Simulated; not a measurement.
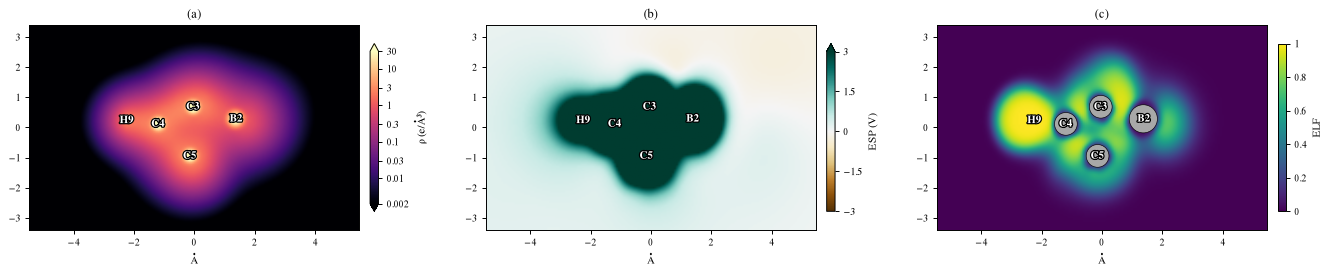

The picture shows: C₃H₆BIn (SMILES [InH2][BH]C1=CC1). (a) electron density; (b) molecular electrostatic potential; (c) electron localisation function on the plane of atoms C3, C4 and H9. Grey discs cover the atomic cores in the ELF map.

Geometry: PBE0-D4/def2-TZVP; core potentials replace the inner electrons of In.

The calculation used RKS PBE0-D4/def2-TZVPP.

```tsv
atom	x (Å)	y (Å)	z (Å)
In	-2.0616	-0.1028	-0.8820
B	-0.3908	-0.7832	0.4724
C	0.3383	0.2675	1.1959
C	1.4199	0.9519	1.0529
C	1.3238	-0.0260	-0.0740
H	-3.7320	-0.4625	-0.5883
H	-1.7428	0.8679	-2.2921
H	-0.2501	-1.9247	0.7997
H	2.0464	1.7416	1.4192
H	1.0782	0.3698	-1.0570
H	1.9707	-0.8995	-0.0467
```

What do the fields say about this system?

The section cuts through B, C and H sites.
C–C (1.29 Å): ρ at the midpoint is about 2.4 e/Å³; the ELF peaks at about 0.85 between the atoms; a multiple bond.
C–B (1.47 Å): ρ is about 1.5 e/Å³ halfway; the ELF peaks at about 0.90 between the atoms; a covalent bond.
C–H (1.07 Å): the density is about 2.1 e/Å³ at the midpoint; the ELF climbs to about 1 towards the hydrogen, as it does in any bond to H; a covalent bond by its length.
The potential has no marked negative region in this plane.

The PBE0-D4/def2-TZVPP single point behind this (11 atoms in its input) took 3.2 s on 4 threads of Arm Neoverse V2. The command was `dft run in.yaml --threads 4 --pin off --events-out ev --progress --plain --max-ram 10444MiB`. The host was shared, and the program was a development build.
